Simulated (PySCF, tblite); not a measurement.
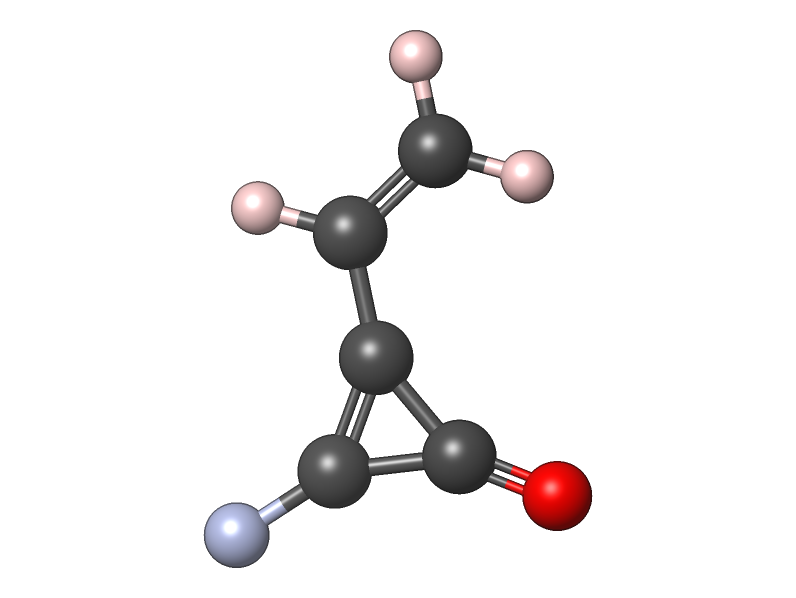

Colours: carbon dark grey, fluorine light blue, oxygen red, hydrogen pink.

The computed structure is the end point of a GFN2-xTB optimisation. A GFN2-xTB frequency run at this geometry shows a minimum.

**Which formula does it have?**

C₅H₃FO, 10 atoms: 5 carbon, 3 hydrogen, 1 fluorine and 1 oxygen.

**Count the bonded pairs by element.**

5 C–C, 3 C–H, 1 C–F, 1 C–O.

**Name functional groups in it.**

Among them: alkene, C–F bond.

**Which point group does it belong to?**

Cs.

More results for the same structure follow; atom numbers are the same in all pictures, views and colours differ.

## Geometry

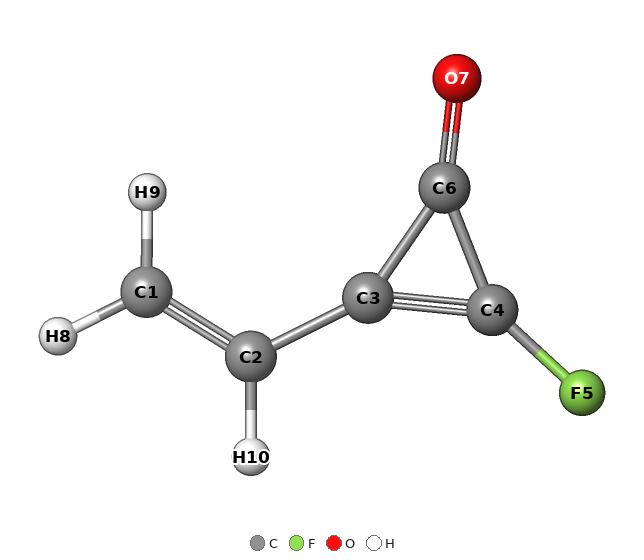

Numbered structure. A GFN2-xTB frequency run at this geometry shows a minimum.

Which atoms are bonded, and how long are the bonds?

```tsv
bond	length (Å)	order
C1–C2	1.332	double
C1–H8	1.076	single
C1–H9	1.077	single
C2–C3	1.427	single
C2–H10	1.083	single
C3–C4	1.356	aromatic
C3–C6	1.454	aromatic
C4–F5	1.322	single
C4–C6	1.422	aromatic
C6–O7	1.191	double
```

## Quadrupole coupling

A GFN2-xTB frequency run at this geometry shows a minimum. Electric field gradients from the ground-state density, PBE0/pcSseg-1 (PySCF 2.14.0), non-relativistic apart from any core potentials.

Give the largest field-gradient component, the quadrupole coupling constant and the asymmetry for 17O at O7 (Q = −25.6 mb).

```
atom  V_zz (a.u.)  e²qQ/h (MHz)     η
  O7       −1.421          8.55  0.13
```

## Spin–spin coupling

A GFN2-xTB frequency run at this geometry shows a minimum. Level of theory: B3LYP/pcJ-1 indirect spin-spin coupling, non-relativistic, gas phase (PySCF 2.14.0). Isotopes: 13C, 19F, 1H, 17O.

Give the spin–spin coupling constants of these pairs, with the number of bonds between them: C4/F5, C3/F5, F5/C6, C2/F5.

```tsv
pair	bonds apart	J (Hz)
C4, F5	1	−651.6
C3, F5	2	−30.7
F5, C6	2	−20.5
C2, F5	3	3.0
```

Density functionals are unreliable for couplings to fluorine, so those rows may be far off.

## Dipole moment

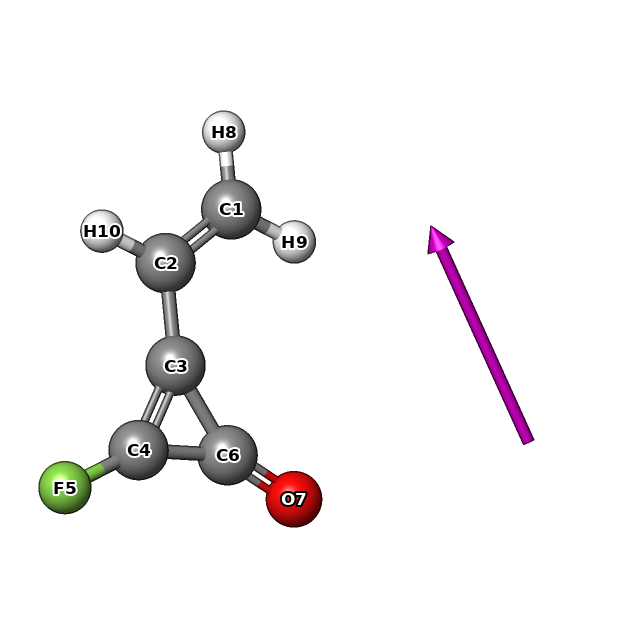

The arrow beside the molecule shows the direction of the dipole moment, from the negative to the positive end (its length means nothing). A GFN2-xTB frequency run at this geometry shows a minimum. Method: PBE0/pcSseg-1, gas phase (PySCF 2.14.0).

**How large is the dipole moment?**

4.09 D; it points from the side of O7 to the side of H8 (the outermost atoms at the two ends).

Wall-clock times with 10 atoms in the input: PBE0/pcSseg-1 NMR shielding in PySCF, 17 s; B3LYP/pcJ-1 indirect spin-spin coupling in PySCF, 39 s. They ran on one thread of Arm Neoverse N1. The times give a sense of scale, and aren't a controlled comparison. The hosts were shared with other jobs, which can slow a run.
